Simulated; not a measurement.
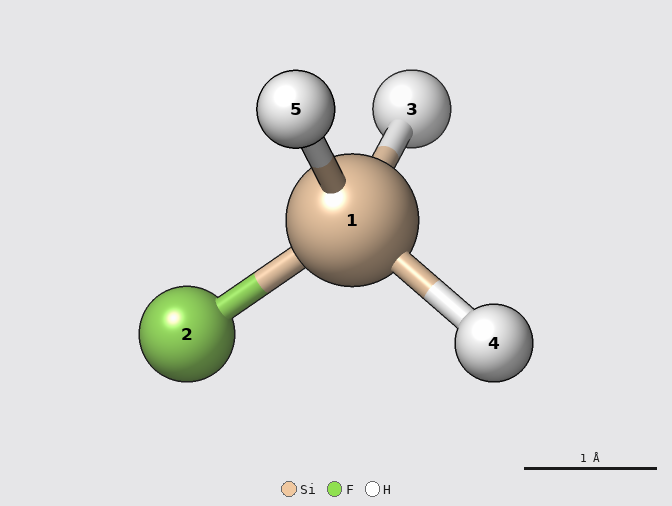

Numbered structure. The geometry was computed by an optimisation with PBE0-D4/def2-TZVP. No frequency run is at hand to confirm it as a minimum.

**What is the geometry at Si1?**

Si1 has 4 neighbours (F2 at 1.60, H3 at 1.48, H4 at 1.48, H5 at 1.48 Å); the arrangement is tetrahedral.

Run time: the PBE0-D4/def2-TZVP relaxation behind this (5 atoms in its input) took 1.6 s of wall time on 4 threads of Arm Neoverse V2. The host was shared with other jobs. The program was a development build.
